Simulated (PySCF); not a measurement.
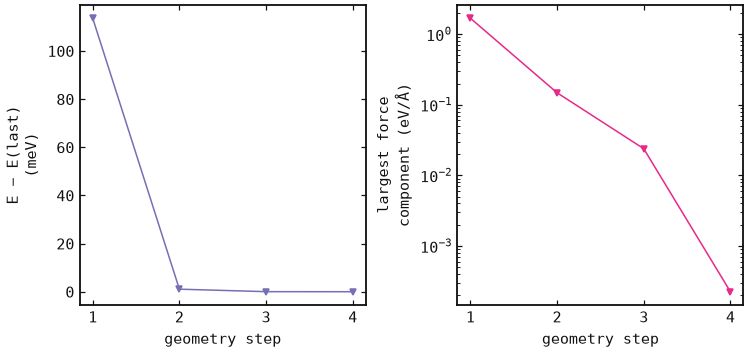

History of a geometry optimisation. The start has point group D∞h, which is kept. A held symmetry can leave a saddle point.

- system: TcS2- molecule (charge −1), multiplicity 5
- method: UKS-based PBE0, Tc def2-TZVPD with ECP28, S def2-TZVPD; non-relativistic Hamiltonian with scalar-relativistic core potentials; density fitting (PySCF 2.14.0)

How did it end, and what did it gain?

Answer. The optimisation met its thresholds at geometry 4, counting the start as the first. The energy fell by about 110 meV from the first step to the last. The largest force component goes from about 1.7 eV/Å at the start to 2.2 × 10⁻⁴ eV/Å at the end.

Timing: the PySCF run behind this (3 atoms in its input) took 15 s of wall time on 8 threads (processor not recorded).
